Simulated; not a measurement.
BSiH$_{6}$Cl: several calculations on one system

**1. Relaxation**

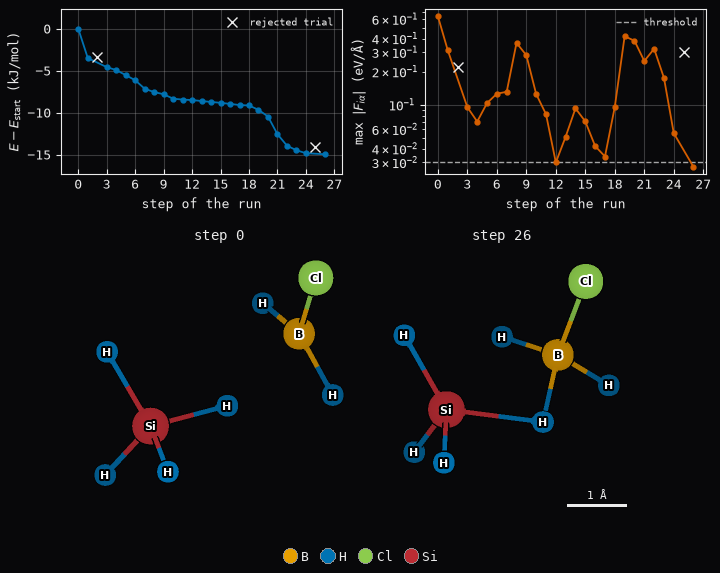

First and last geometry of a relaxation of BSiH6Cl, with the history of the run. The picture is a ball-and-stick view, seen from a free direction.

The run was meant to prepare an end point of a later path (reaction) calculation, from a guessed geometry; whether the relaxed structure still is that end point isn't judged here.

The calculation used an electronic-structure code, RKS PBE-D4/def2-SVP. Settings: no spin polarisation; force threshold 0.03 eV/Å; at most 50 steps.

> What do the curves and the structures tell?

It converged. The energy falls by 14.9 kJ/mol in 24 accepted moves (26 points after the start). Largest force component: 0.64 eV/Å at the start, 0.027 eV/Å at the end. The line search rejected the trial steps at points 2, 25 of the run, counted from 0. The forces were under the threshold at step 12 (counted from 0), but the run went on from there. An H atom moves most after the best rigid fit: 1.00 Å. By element the largest moves are H 1.00 Å, B 0.57 Å, Si 0.38 Å, Cl 0.22 Å. Some distances before and after: H–Si 3.411 → 2.103 Å, B–Si 3.142 → 2.221 Å, Cl–Si 3.811 → 3.272 Å, B–H 1.773 → 1.326 Å. New bonds form, among them: B–H (1.77 → 1.33 Å). Among the angles between lasting bonds that change: H–Si–H 106.9° → 88.8°, H–Si–H 109.0° → 126.2°, H–B–H 122.7° → 109.0°. The run took 68 s on 1 thread of Arm Neoverse V1, with other jobs on the host, peak memory 0.14 GiB.

```json
{"step": "0", "E − E(0), kJ/mol": "0.00", "largest force component, eV/Å": "0.6378", "note": ""}
{"step": "1", "E − E(0), kJ/mol": "-3.48", "largest force component, eV/Å": "0.3142", "note": ""}
{"step": "2", "E − E(0), kJ/mol": "-3.37", "largest force component, eV/Å": "0.2201", "note": "rejected"}
{"step": "3", "E − E(0), kJ/mol": "-4.57", "largest force component, eV/Å": "0.0952", "note": ""}
{"step": "4", "E − E(0), kJ/mol": "-4.91", "largest force component, eV/Å": "0.0705", "note": ""}
{"step": "5", "E − E(0), kJ/mol": "-5.51", "largest force component, eV/Å": "0.1037", "note": ""}
{"step": "6", "E − E(0), kJ/mol": "-6.13", "largest force component, eV/Å": "0.1262", "note": ""}
{"step": "7", "E − E(0), kJ/mol": "-7.14", "largest force component, eV/Å": "0.1314", "note": ""}
{"step": "8", "E − E(0), kJ/mol": "-7.54", "largest force component, eV/Å": "0.3656", "note": ""}
{"step": "9", "E − E(0), kJ/mol": "-7.79", "largest force component, eV/Å": "0.2822", "note": ""}
{"step": "10", "E − E(0), kJ/mol": "-8.32", "largest force component, eV/Å": "0.1252", "note": ""}
{"step": "11", "E − E(0), kJ/mol": "-8.43", "largest force component, eV/Å": "0.0822", "note": ""}
{"step": "12", "E − E(0), kJ/mol": "-8.49", "largest force component, eV/Å": "0.0299", "note": ""}
{"step": "13", "E − E(0), kJ/mol": "-8.60", "largest force component, eV/Å": "0.0514", "note": ""}
{"step": "14", "E − E(0), kJ/mol": "-8.71", "largest force component, eV/Å": "0.0929", "note": ""}
{"step": "15", "E − E(0), kJ/mol": "-8.82", "largest force component, eV/Å": "0.0706", "note": ""}
{"step": "16", "E − E(0), kJ/mol": "-8.94", "largest force component, eV/Å": "0.0422", "note": ""}
{"step": "17", "E − E(0), kJ/mol": "-9.08", "largest force component, eV/Å": "0.0339", "note": ""}
{"step": "18", "E − E(0), kJ/mol": "-9.13", "largest force component, eV/Å": "0.0960", "note": ""}
{"step": "19", "E − E(0), kJ/mol": "-9.65", "largest force component, eV/Å": "0.4200", "note": ""}
{"step": "20", "E − E(0), kJ/mol": "-10.45", "largest force component, eV/Å": "0.3821", "note": ""}
{"step": "21", "E − E(0), kJ/mol": "-12.55", "largest force component, eV/Å": "0.2501", "note": ""}
{"step": "22", "E − E(0), kJ/mol": "-13.92", "largest force component, eV/Å": "0.3230", "note": ""}
{"step": "23", "E − E(0), kJ/mol": "-14.47", "largest force component, eV/Å": "0.1759", "note": ""}
{"step": "24", "E − E(0), kJ/mol": "-14.82", "largest force component, eV/Å": "0.0552", "note": ""}
{"step": "25", "E − E(0), kJ/mol": "-14.11", "largest force component, eV/Å": "0.3048", "note": "rejected"}
{"step": "26", "E − E(0), kJ/mol": "-14.94", "largest force component, eV/Å": "0.0274", "note": ""}
```

**2. Relaxation**

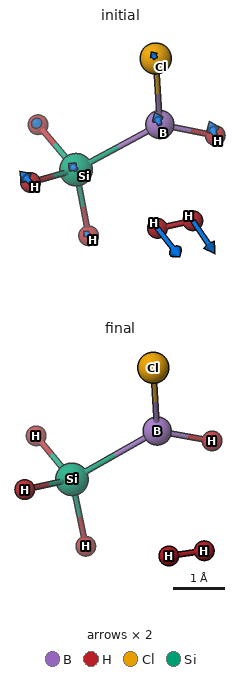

The structure of BSiH₆Cl before (top) and after (bottom) a relaxation, at one scale. The blue arrows give the displacements, magnified 2 times.

The picture is a ball-and-stick view, seen at a tilt.

The run was meant to prepare an end point of a later path (reaction) calculation, from a guessed geometry; whether the relaxed structure still is that end point isn't judged here.

Computed with RKS PBE-D4/def2-SVP.

The input:
```yaml
crystal:
  periodic: [false, false, false]
  atoms:
    - { symbol: B, position_ang: [0.203465, 0.507254, -0.277987] }
    - { symbol: H, position_ang: [-0.259966, -0.422629, 1.877505] }
    - { symbol: Cl, position_ang: [1.586253, -0.410354, -0.871008] }
    - { symbol: H, position_ang: [-0.885408, 0.006462, -0.47786] }
    - { symbol: Si, position_ang: [0.500506, 2.291215, 0.514747] }
    - { symbol: H, position_ang: [1.703772, 2.292713, 1.424431] }
    - { symbol: H, position_ang: [0.775049, 3.290231, -0.585582] }
    - { symbol: H, position_ang: [-0.688196, 2.785537, 1.301408] }
    - { symbol: H, position_ang: [0.072127, 0.183571, 2.089246] }
basis:
  gaussian: { orbitals: def2-SVP }
hamiltonian:
  xc: pbe
  dispersion: d4
relax:
  f_tol: 0.03
  max_steps: 50
output:
  orbitals: {}
```

Launched with:
```bash
dft run input.yaml --threads 1 --pin off --max-ram 2048MiB --backend cpu --events-out ev --progress --plain --runs-dir out
```

### Describe what moved and what it gained.

The energy falls by 11.1 kJ/mol in 11 accepted moves (12 points after the start). Largest force component: 1.6 eV/Å at the start, 0.0029 eV/Å at the end. The line search rejected the trial step at point 8 of the run, counted from 0. The forces were under the threshold at step 7 (counted from 0), but the run went on from there. The largest move after the best rigid fit is that of H9, 0.58 Å. Largest moves by element: H 0.58 Å, B 0.16 Å, Si 0.13 Å, Cl 0.09 Å. Among the contacts that change: B1–Si5 1.975 → 2.026 Å, H2–H9 0.723 → 0.769 Å, B1–Cl3 1.762 → 1.756 Å.

Limits of the set-up: the start holds two separate molecules, 2.4 Å apart at their closest, whose relative position is a soft coordinate.

**3. Path**

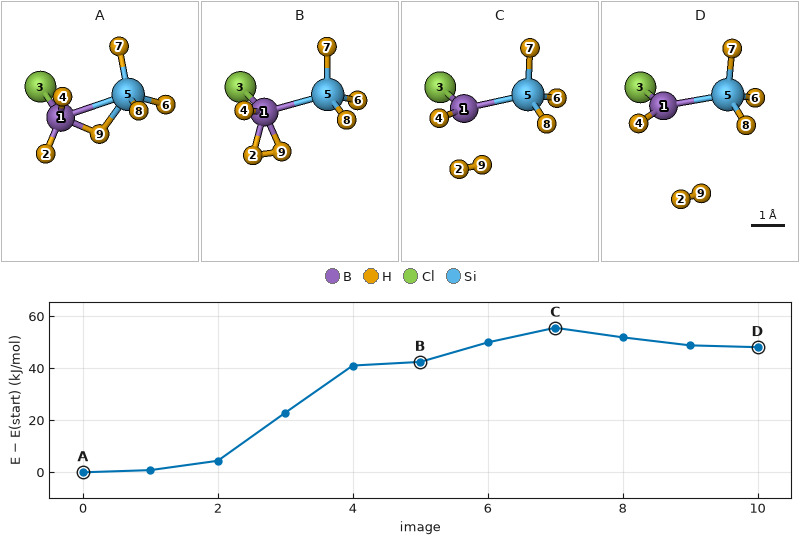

A nudged-elastic-band calculation for BSiH$_{6}$Cl. Images are numbered from 0 (start) to 10 (end). Frames A to D are images 0, 5, 7, 10. A ball-and-stick model, seen from a free direction.

The calculation used an electronic-structure code, RKS PBE-D4/def2-SVP. Set-up: 9 movable images; climbing image; force threshold 0.05 eV/Å; iteration limit 60; starting path through a guess of the saddle point.

Describe the mechanism and the energy profile.

Answer. The energy climbs by 55.6 kJ/mol to image 7 and then falls by 7.5 kJ/mol, so the end point sits at +48.1 kJ/mol. Breaking: B1–H2 (1.22 → 1.86 at the top → 2.93 Å), B1–H9 (1.33 → 1.87 at the top → 3.03 Å), Si5–H9 (1.66 → 2.71 at the top → 3.36 Å). Forming: H2–H9 (1.83 → 0.79 at the top → 0.77 Å). The band converged in 15 iterations, with a climbing image at the top. At the top, the vibrational analysis gives one imaginary mode (365i cm⁻¹), as a transition state must have.

The run took 5 min on 1 thread of Arm Neoverse V1 (shared host), peak memory 0.14 GiB.
